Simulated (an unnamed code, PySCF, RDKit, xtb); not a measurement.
# Solving CH2CuIMg, step by step, part 2 of 2

Only the formula CH2CuIMg is given. Aim: find the structure of lowest free energy at 298.15 K, then its properties.

xtb, the unnamed code and PySCF; isolated molecules. Earlier steps stand in the parts before.

### 12 The ranking

Energies in kcal/mol from c559a; G adds the thermal terms to the CCSD(T)/def2-SVP + MP2/def2-TZVPP - MP2/def2-SVP energy. The columns left of the relaxed level are at the tight-binding geometries.

```csv
label,SMILES,spin,GFN2-xTB,HF/STO-3G,r2SCAN-D4/def2-SVP,"r2SCAN-D4/def2-SVP, relaxed",HF/def2-SVP,MP2/def2-SVP,CCSD(T)/def2-SVP + MP2/def2-TZVPP - MP2/def2-SVP,G,share at equilibrium,T1
c559a,[I][Mg]1[CH2][Cu]1 ‡,singlet,0.0,0.0,0.0,0.0,0.0,0.0,0.0,0.0,100.0 %,0.025
c299,[CH2]1[Mg]2[I][Cu]12 ‡,singlet,-15.1,76.8,3.0,7.9,13.5,9.0,7.7,8.3,< 0.1 %,0.020
```

‡ marks the bonded skeleton alone, with all bonds drawn single: no Lewis structure was assigned that passes a check against the bond lengths.

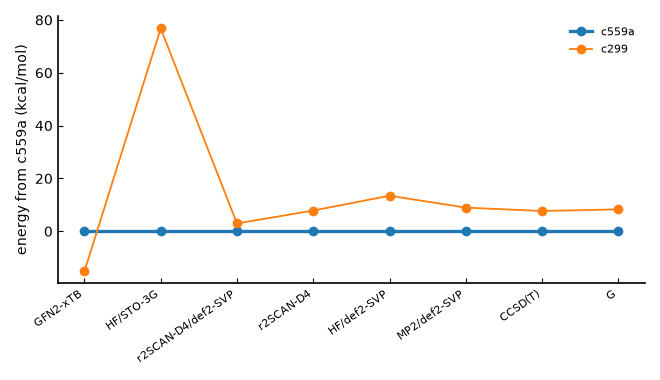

The finalists at each level, measured from c559a.

Lowest found: c559a, `[I][Mg]1[CH2][Cu]1` ‡, a singlet of point group Cs. Bond lengths: C1–Cu2 1.862 Å, C1–Mg4 2.061 Å, Cu2–Mg4 2.802 Å, I3–Mg4 2.581 Å, C1–H5 1.107 Å, C1–H6 1.107 Å. Angles: C1–Cu2–Mg4 47.3°, Cu2–C1–Mg4 91.0°, C1–Mg4–Cu2 41.6°, C1–Mg4–I3 179.9°, Cu2–Mg4–I3 138.5°, Cu2–C1–H5 104.4°, Cu2–C1–H6 104.4°, Mg4–C1–H5 120.6°, Mg4–C1–H6 120.6°, H5–C1–H6 110.4°.

```xyz
6

C    -0.4026    1.2699    0.6027
Cu   -1.7211    2.1317    1.5960
I    -3.1036   -2.4712    0.0985
Mg   -1.6036   -0.3898    0.3803
H     0.4761    1.2442    1.2754
H    -0.2140    1.9482   -0.2515
```

‡ marks the bonded skeleton alone, with all bonds drawn single: no Lewis structure was assigned that passes a check against the bond lengths.

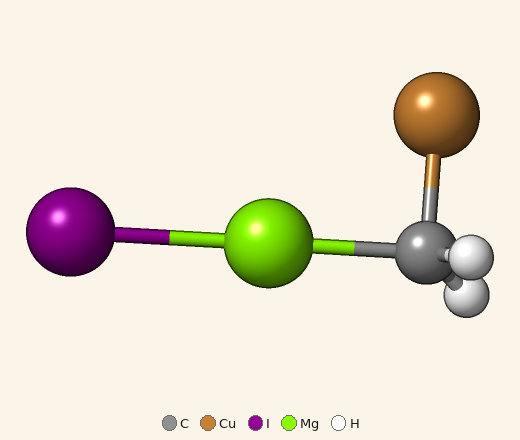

The lowest structure found, seen from a chosen angle (carbon grey, copper orange, iodine purple, magnesium green, hydrogen white).

### 13 Density, orbitals and dipole (PBE0/def2-TZVPD)

File input.yaml:

```yaml
basis:
  gaussian:
    orbitals: def2-TZVPD
crystal:
  periodic: [false, false, false]
  atoms:
    - symbol: C
      position_ang: [-0.402648, 1.269888, 0.602748]
    - symbol: Cu
      position_ang: [-1.721093, 2.131682, 1.595981]
    - symbol: I
      position_ang: [-3.103556, -2.471184, 0.098538]
    - symbol: Mg
      position_ang: [-1.603615, -0.389804, 0.380295]
    - symbol: H
      position_ang: [0.476102, 1.244203, 1.275431]
    - symbol: H
      position_ang: [-0.213988, 1.948207, -0.251450]
hamiltonian:
  xc: {name: PBE0}
output: {forces: true, orbitals: {seedname: orbitals}}
```

Started as:

```console
dft run input.yaml --threads 1 --pin off --max-ram 2610MiB --events-out events.jsonl --progress --plain --runs-dir runs
```

Output (excerpt; [...] marks lines left out):

```text
Warning: RAYON_NUM_THREADS=1 ignored (pool sized by the plan → 1); use --threads N
Functional definition: PBE0
  name "PBE0"
[...]
1591 factors; their error is unknown
[...]
mean field -59247.31411961 eV, -2177.2986346237 hartree, gradient 4.5e-5 eV, S^2 0.000000; 0 other end points of the search recorded, 0 dependent functions left out
[...]
reference -59247.31416499 eV, -2177.2986362915 hartree; 37, 37 occupied and 160, 160 virtual orbitals, 1591 factors
Total energy: -59247.31416499 eV, -2177.2986362915 hartree
Atom 0 at    -0.402648     1.269888     0.602748 Å, force     0.429533    -0.086922    -0.234209 eV/Å
Atom 1 at    -1.721093     2.131682     1.595981 Å, force    -0.250257     0.346759     0.272988 eV/Å
Atom 2 at    -3.103556    -2.471184     0.098538 Å, force     0.075499     0.127607     0.024714 eV/Å
Atom 3 at    -1.603615    -0.389804     0.380295 Å, force     0.136333    -0.090279    -0.103242 eV/Å
Atom 4 at     0.476102     1.244203     1.275431 Å, force    -0.307451    -0.034429    -0.227708 eV/Å
Atom 5 at    -0.213988     1.948207    -0.251450 Å, force    -0.083657    -0.262736     0.267458 eV/Å
Dipole moment:     0.068962     0.649101     0.268116 e Å
```

Run time: 38 s. Hardware: 1 thread of Intel Xeon at 2.50GHz (Skylake/Cascade Lake), shared host; peak memory 0.62 GiB.

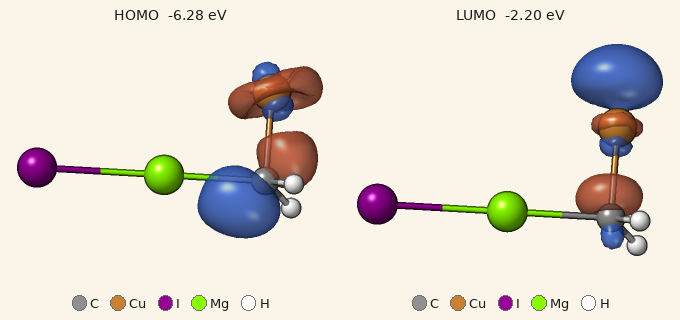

Frontier orbitals of this run, surfaces at ±0.2 Å^-3/2.

### 14 Frequencies after a tight-binding relaxation (GFN2-xTB)

File start.xyz:

```xyz
6
c559a
C     -0.402648     1.269888     0.602748
Cu    -1.721093     2.131682     1.595981
I     -3.103556    -2.471184     0.098538
Mg    -1.603615    -0.389804     0.380295
H      0.476102     1.244203     1.275431
H     -0.213988     1.948207    -0.251450
```

Started as:

```console
xtb start.xyz --gfn 2 --ohess tight
```

Output (excerpt; [...] marks lines left out):

```text
* xtb version 6.7.1
[...]
          :  # basis functions                  36          :
[...]
          :  # electrons                        26          :
[...]
          :  Hamiltonian                  GFN2-xTB          :
[...]
          :  net charge                          0          :
          :  unpaired electrons                  0          :
[...]
   *** convergence criteria satisfied after 20 iterations ***
[...]
   *** GEOMETRY OPTIMIZATION CONVERGED AFTER 15 ITERATIONS ***
[...]
   *** convergence criteria satisfied after 3 iterations ***
[...]
         ::                     SUMMARY                     ::
         :::::::::::::::::::::::::::::::::::::::::::::::::::::
         :: total energy             -11.388583980824 Eh    ::
         :: gradient norm              0.000286865756 Eh/a0 ::
         :: HOMO-LUMO gap              2.649998730870 eV    ::
         ::.................................................::
         :: SCC energy               -11.438393330414 Eh    ::
         :: -> isotropic ES            0.049911143300 Eh    ::
         :: -> anisotropic ES          0.003876030571 Eh    ::
         :: -> anisotropic XC         -0.011191772400 Eh    ::
         :: -> dispersion             -0.004026208210 Eh    ::
         :: repulsion energy           0.049809349591 Eh    ::
         :: add. restraining           0.000000000000 Eh    ::
         :: total charge               0.000000000000 e     ::
         :::::::::::::::::::::::::::::::::::::::::::::::::::::
[...]
        13        2.0000           -0.3452455              -9.3946 (HOMO)
        14                         -0.2478602              -6.7446 (LUMO)
[...]
     #   Z          covCN         q      C6AA      α(0)
     1   6 C        3.520    -0.308    28.632     7.888
     2  29 Cu       1.366     0.262   145.166    27.435
     3  53 I        0.787    -0.386   401.003    34.570
     4  12 Mg       2.093     0.394   107.031    24.123
     5   1 H        0.928     0.019     2.746     2.591
     6   1 H        0.928     0.019     2.746     2.591
[...]
          | TOTAL ENERGY              -11.388583980808 Eh   |
          | TOTAL ENTHALPY            -11.356060457200 Eh   |
          | TOTAL FREE ENERGY         -11.398315998154 Eh   |
          | GRADIENT NORM               0.000286864498 Eh/α |
[...]
```

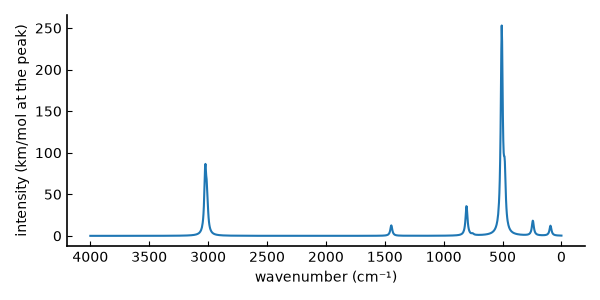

Harmonic infrared spectrum, unscaled, lines broadened by 10 cm⁻¹.

### 15 Electronic excitations (TD-PBE0/def2-SVPD)

An in-house driver calls PySCF's response routines at TD-PBE0/def2-SVPD; it has no typed input.

Output:

```text
coarse grid: 31824 points
cycle   1  E = -2120.9542775338  dE =  2.424e+01  |g| = 9.135e+00  |ddm| = 1.193e+01
cycle   2  E = -1638.4902548568  dE =  4.825e+02  |g| = 2.228e+01  |ddm| = 4.689e+01
cycle   3  E = -2148.3622323699  dE = -5.099e+02  |g| = 5.641e+00  |ddm| = 3.361e+01
cycle   4  E = -2095.2359843637  dE =  5.313e+01  |g| = 7.995e+00  |ddm| = 2.398e+01
cycle   5  E = -2175.5868382708  dE = -8.035e+01  |g| = 2.441e+00  |ddm| = 1.348e+01
cycle   6  E = -2171.5473354621  dE =  4.040e+00  |g| = 2.450e+00  |ddm| = 6.321e+00
cycle   7  E = -2156.7126103736  dE =  1.483e+01  |g| = 8.585e+00  |ddm| = 7.941e+00
cycle   8  E = -2175.8539990844  dE = -1.914e+01  |g| = 1.452e+00  |ddm| = 5.186e+00
cycle   9  E = -2176.6097740584  dE = -7.558e-01  |g| = 1.340e+00  |ddm| = 2.665e+00
cycle  10  E = -2176.8060395426  dE = -1.963e-01  |g| = 5.742e-01  |ddm| = 1.112e+00
cycle  11  E = -2176.9302522378  dE = -1.242e-01  |g| = 1.628e-01  |ddm| = 8.201e-01
cycle  12  E = -2176.9425979901  dE = -1.235e-02  |g| = 4.494e-02  |ddm| = 4.232e-01
cycle  13  E = -2176.9432678083  dE = -6.698e-04  |g| = 1.878e-02  |ddm| = 1.345e-01
cycle  14  E = -2176.9433615001  dE = -9.369e-05  |g| = 4.685e-03  |ddm| = 3.915e-02
cycle  15  E = -2176.9433699692  dE = -8.469e-06  |g| = 1.484e-03  |ddm| = 1.111e-02
final grid: 60568 points
cycle  16  E = -2176.9434765272  dE =  9.152e-07  |g| = 3.268e-03  |ddm| = 6.027e-03
cycle  17  E = -2176.9434670446  dE =  9.483e-06  |g| = 8.749e-03  |ddm| = 1.234e-02
cycle  18  E = -2176.9434782226  dE = -1.118e-05  |g| = 2.738e-04  |ddm| = 8.614e-03
cycle  19  E = -2176.9434782500  dE = -2.742e-08  |g| = 7.269e-05  |ddm| = 5.240e-04
cycle  20  E = -2176.9434782522  dE = -2.163e-09  |g| = 4.431e-05  |ddm| = 1.832e-04
cycle  21  E = -2176.9434782530  dE = -7.876e-10  |g| = 2.117e-05  |ddm| = 1.063e-04
converged SCF energy = -2176.9434782530

Static polarisability (au): isotropic 113.092, principal 84.937 105.964 148.376

Singlet excitations
state   eV       nm        f      main configurations
  1   2.8064    441.8   0.08379   H->L 0.89
  2   3.5468    349.6   0.02720   H-3->L 0.70, H-1->L 0.11
  3   3.8038    325.9   0.00116   H-4->L 0.94
  4   3.8516    321.9   0.00124   H-5->L 0.91
  5   3.8568    321.5   0.00056   H-6->L 0.96
  6   4.2954    288.6   0.04209   H->L+1 0.63, H-1->L 0.17, H-8->L 0.09
  7   4.3334    286.1   0.00599   H-2->L 0.96
  8   4.3495    285.1   0.00677   H-1->L 0.65, H->L+1 0.18, H-3->L 0.11

Triplet excitations (Tamm-Dancoff, eV): 2.0613 2.9710 3.4639
```

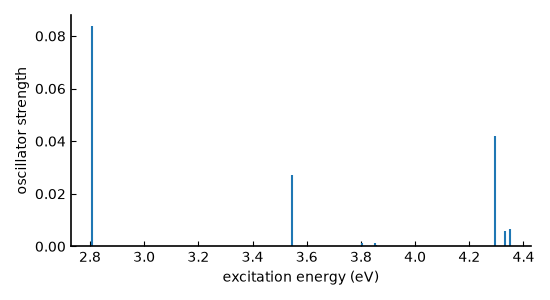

Vertical excitations as sticks.

The roots found:

```csv
excited state,energy (eV),strength
1,2.806,0.0838
2,3.547,0.0272
3,3.804,0.0012
4,3.852,0.0012
5,3.857,0.0006
6,4.295,0.0421
7,4.333,0.0060
8,4.349,0.0068
```

### 16 The cation at the same geometry (PBE0/def2-TZVPD)

File input.yaml:

```yaml
crystal:
  periodic: [false, false, false]
  atoms:
    - {symbol: C, position_ang: [-0.402648, 1.269888, 0.602748]}
    - {symbol: Cu, position_ang: [-1.721093, 2.131682, 1.595981]}
    - {symbol: I, position_ang: [-3.103556, -2.471184, 0.098538]}
    - {symbol: Mg, position_ang: [-1.603615, -0.389804, 0.380295]}
    - {symbol: H, position_ang: [0.476102, 1.244203, 1.275431]}
    - {symbol: H, position_ang: [-0.213988, 1.948207, -0.251450]}
basis:
  gaussian:
    orbitals: def2-TZVPD
total_charge: 1
magnetization:
  spin_polarized: true
  initial_magnetization: 1
hamiltonian:
  xc: pbe0
```

Started as:

```console
dft run input.yaml --threads 1 --pin off --max-ram 2610MiB --events-out events.jsonl --progress --plain --runs-dir runs
```

Output:

```text
Warning: RAYON_NUM_THREADS=1 ignored (pool sized by the plan → 1); use --threads N
Functional definition: PBE0
  name "PBE0"
  parameter a = 0.25
  parameter kappa = 0.804
  parameter beta = 0.06672455060314922
  exchange = (1 - a)*pbe_x(kappa = kappa, mu = beta*pi^2/3) + a*exact_x
  correlation = pbe_c(beta = beta)
1591 factors; their error is unknown
mean field evaluation 1: about -59207.9245 eV, gradient 1.1e2 eV
mean field evaluation 2: about -57821.5174 eV, gradient 4.1e2 eV
mean field evaluation 4: about -59231.8205 eV, gradient 4.9e1 eV
mean field evaluation 8: about -59238.2486 eV, gradient 9.5e0 eV
mean field evaluation 16: about -59239.2978 eV, gradient 2.7e-1 eV
mean field evaluation 32: about -59239.2984 eV, gradient 3.3e-5 eV
mean field evaluation 64: about -59237.9731 eV, gradient 9.2e-1 eV
```

Wall time 5 min (1 thread of Intel Xeon at 2.50GHz (Skylake/Cascade Lake), shared host).

Time ran out before the run finished.

### 17 The anion at the same geometry (PBE0/def2-TZVPD)

Edit input.yaml of step 16 so:

```diff
@@ -1 +1,3 @@
+basis:
+  gaussian: {orbitals: def2-TZVPD}
 crystal:
@@ -9,10 +11,5 @@
     - {symbol: H, position_ang: [-0.213988, 1.948207, -0.251450]}
-basis:
-  gaussian:
-    orbitals: def2-TZVPD
-total_charge: 1
-magnetization:
-  spin_polarized: true
-  initial_magnetization: 1
-hamiltonian:
-  xc: pbe0
+total_charge: -1
+magnetization: {spin_polarized: true, initial_magnetization: 1}
+hamiltonian: {xc: {name: PBE0}}
+scf: {lower_state_search: off}
```

Started as:

```console
dft run input.yaml --threads 1 --pin off --max-ram 2610MiB --events-out events.jsonl --progress --plain --runs-dir runs
```

Output (excerpt; [...] marks lines left out):

```text
Warning: RAYON_NUM_THREADS=1 ignored (pool sized by the plan → 1); use --threads N
Functional definition: PBE0
  name "PBE0"
[...]
1591 factors; their error is unknown
[...]
mean field -59248.13803191 eV, -2177.3289128422 hartree, gradient 4.0e-6 eV, S^2 0.758246; 0 other end points of the search recorded, 0 dependent functions left out
reference -59248.13807638 eV, -2177.3289144766 hartree; 38, 37 occupied and 159, 160 virtual orbitals, 1591 factors
Total energy: -59248.13807638 eV, -2177.3289144766 hartree
Checks for a lower state left out: stability, starts, cluster_reference, orbital_swaps, neighbouring_geometries, increment
```

It took 35 s on 1 thread of Intel Xeon at 2.50GHz (Skylake/Cascade Lake), shared host; peak memory 0.66 GiB.

Parent less the species with the added electron: 0.82 eV.

### 18 The triplet at the same geometry (PBE0/def2-TZVPD)

Edit input.yaml of step 17 so:

```diff
@@ -1,3 +1 @@
-basis:
-  gaussian: {orbitals: def2-TZVPD}
 crystal:
@@ -11,5 +9,9 @@
     - {symbol: H, position_ang: [-0.213988, 1.948207, -0.251450]}
-total_charge: -1
-magnetization: {spin_polarized: true, initial_magnetization: 1}
-hamiltonian: {xc: {name: PBE0}}
-scf: {lower_state_search: off}
+basis:
+  gaussian:
+    orbitals: def2-TZVPD
+magnetization:
+  spin_polarized: true
+  initial_magnetization: 2
+hamiltonian:
+  xc: {name: PBE0}
```

Started as:

```console
dft run input.yaml --threads 1 --pin off --max-ram 2610MiB --events-out events.jsonl --progress --plain --runs-dir runs
```

Output:

```text
Warning: RAYON_NUM_THREADS=1 ignored (pool sized by the plan → 1); use --threads N
Functional definition: PBE0
  name "PBE0"
  parameter a = 0.25
  parameter kappa = 0.804
  parameter beta = 0.06672455060314922
  exchange = (1 - a)*pbe_x(kappa = kappa, mu = beta*pi^2/3) + a*exact_x
  correlation = pbe_c(beta = beta)
1591 factors; their error is unknown
mean field evaluation 1: about -59224.9116 eV, gradient 6.4e1 eV
mean field evaluation 2: about -57693.7341 eV, gradient 3.8e2 eV
mean field evaluation 4: about -59237.8298 eV, gradient 2.4e1 eV
mean field evaluation 8: about -59244.6535 eV, gradient 4.9e0 eV
mean field evaluation 16: about -59245.2089 eV, gradient 4.7e-1 eV
mean field evaluation 32: about -59245.2095 eV, gradient 1.4e-5 eV
mean field -59245.20953014 eV, -2177.2212923873 hartree, gradient 1.3e-5 eV, S^2 2.008225; 5 other end points of the search recorded, 0 dependent functions left out
reference -59245.20957671 eV, -2177.2212940989 hartree; 38, 36 occupied and 159, 161 virtual orbitals, 1591 factors
Total energy: -59245.20957671 eV, -2177.2212940989 hartree
```

Wall time 84 s (1 thread of Intel Xeon at 2.50GHz (Skylake/Cascade Lake), shared host); peak memory 0.8 GiB.

It lies 2.10 eV above the singlet.

### 19 Outcome

What follows sums up all 2 parts.

| quantity | value |
| --- | --- |
| lowest structure found | [I][Mg]1[CH2][Cu]1 ‡, singlet, Cs |
| next finalist | [CH2]1[Mg]2[I][Cu]12 ‡, singlet, 8.3 kcal/mol higher in G |
| share at equilibrium, among the finalists | 100.0 % |
| funnel | 14 starts, 12 minima at GFN2-xTB, 8 screening runs, 3 relaxed, 2 ranked |
| harmonic wavenumbers, lowest and highest (r2SCAN-D4/def2-SVP) | 49 and 3113 cm⁻¹ |
| rotational constants, same geometry | 0.3127, 0.01428, 0.01369 cm⁻¹ |
| dipole moment (PBE0/def2-TZVPD) | 3.39 D |
| HOMO energy (PBE0/def2-TZVPD) | -6.28 eV |
| LUMO energy (PBE0/def2-TZVPD) | -2.20 eV |
| HOMO–LUMO gap (PBE0/def2-TZVPD) | 4.08 eV |
| lowest excitation (TD-PBE0/def2-SVPD) | 2.81 eV (f = 0.084) |
| lowest triplet excitation, same level, Tamm-Dancoff | 2.06 eV |
| vertical electron affinity | 0.82 eV |
| vertical triplet less singlet | +2.10 eV |

What this shows: The lowest structure found is `[I][Mg]1[CH2][Cu]1` ‡. Among the finalists first place is clear (8.3 kcal/mol); structures outside the list aren't covered. HF/STO-3G, r2SCAN-D4/def2-SVP, r2SCAN-D4/def2-SVP, relaxed, HF/def2-SVP and MP2/def2-SVP already put its bonding pattern lowest among the structures in one piece; GFN2-xTB favours the singlet [CH2]1[Mg]2[I][Cu]12 ‡. A large T1 diagnostic among the finalists warns that one reference determinant may not suffice. It concerns: the winner; the finalist [CH2]1[Mg]2[I][Cu]12 ‡ (singlet). Spin-orbit coupling, which matters for elements this heavy, is left out. The search is not exhaustive (a finite list of starts, one conformer a finalist), so a lower isomer can't be ruled out. Patterns outside the rules of the enumeration were met only by chance. Bonds to the alkali or alkaline-earth atom are largely ionic, and its place along soft bends is ill-defined.

‡ marks the bonded skeleton alone, with all bonds drawn single: no Lewis structure was assigned that passes a check against the bond lengths.
